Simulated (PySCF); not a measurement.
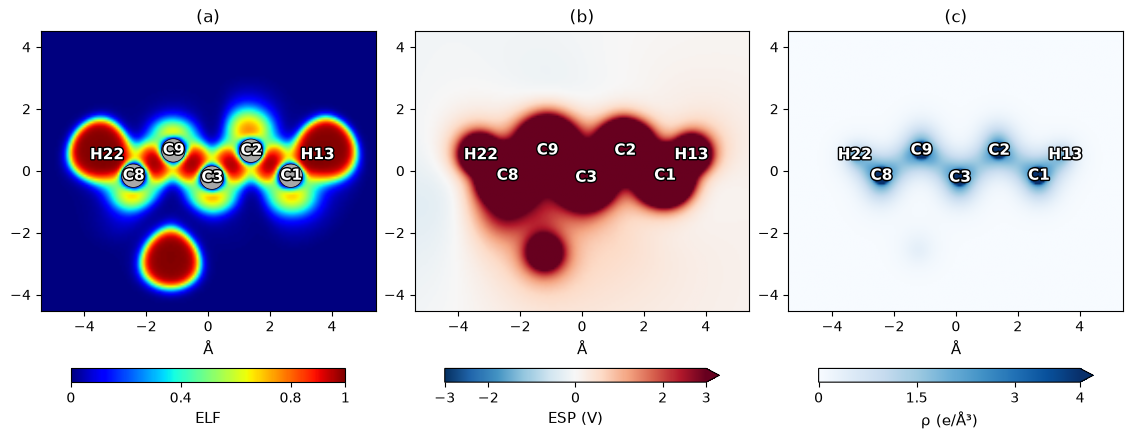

Figure. C₈H₁₃FO. (a) electron localisation function; (b) electrostatic potential; (c) electron density on the plane of atoms C9, C8 and H22. Grey discs cover the atomic cores in the ELF map.

Geometry: GFN2-xTB.

Method: PBE0/pcSseg-1, SCF density, gas phase, non-relativistic in PySCF.

Input file:

```
{"job": {"kind": "nmr", "xc": "PBE0", "basis": "pcSseg-1"}, "charge": 0, "multiplicity": 1}
C     -2.860525     0.436316     0.234321
C     -1.790042    -0.245080    -0.609582
C     -0.411731    -0.262006     0.064354
C      0.198135     1.135588     0.170411
C      1.570258     1.104419     0.847475
C      2.504034     0.187379     0.096762
O      3.585280     0.522441    -0.309381
C      1.943553    -1.203480    -0.099105
C      0.548421    -1.157800    -0.721187
F      0.052536    -2.450484    -0.750526
H     -2.901671    -0.005291     1.227391
H     -2.666019     1.500850     0.336621
H     -3.834886     0.315153    -0.232390
H     -1.712642     0.256278    -1.577166
H     -2.091973    -1.277957    -0.793118
H     -0.523282    -0.687992     1.067879
H      0.298953     1.562340    -0.830446
H     -0.463644     1.782630     0.746016
H      1.465277     0.727383     1.867647
H      2.001426     2.105364     0.890138
H      1.865545    -1.687228     0.878157
H      2.615969    -1.793437    -0.723943
H      0.602274    -0.838403    -1.770250
```

Launched as:

```sh
OMP_NUM_THREADS=1 python probes_run.py task.json out
```

Question: Read the bonding off the picture.

Answer: Atoms in the plane: C and H. C–C (1.52 Å): ρ at the midpoint is about 1.6 e/Å³; the ELF peaks at about 0.95 between the atoms: a shared electron pair. C–H (1.09 Å): ρ at the midpoint is about 2 e/Å³; the ELF climbs to about 1 towards the hydrogen, as it does in any bond to H; an ordinary covalent bond to hydrogen. Outside the dense part of the molecule the potential is most negative (−0.3 V) near O7, which lies off the plane.

The PBE0/pcSseg-1 NMR shielding run behind this (23 atoms in its input) took 5.8 min of wall time on one thread of Intel Xeon at 2.5 GHz, with a peak memory of 1 GiB. The host was shared with other jobs.
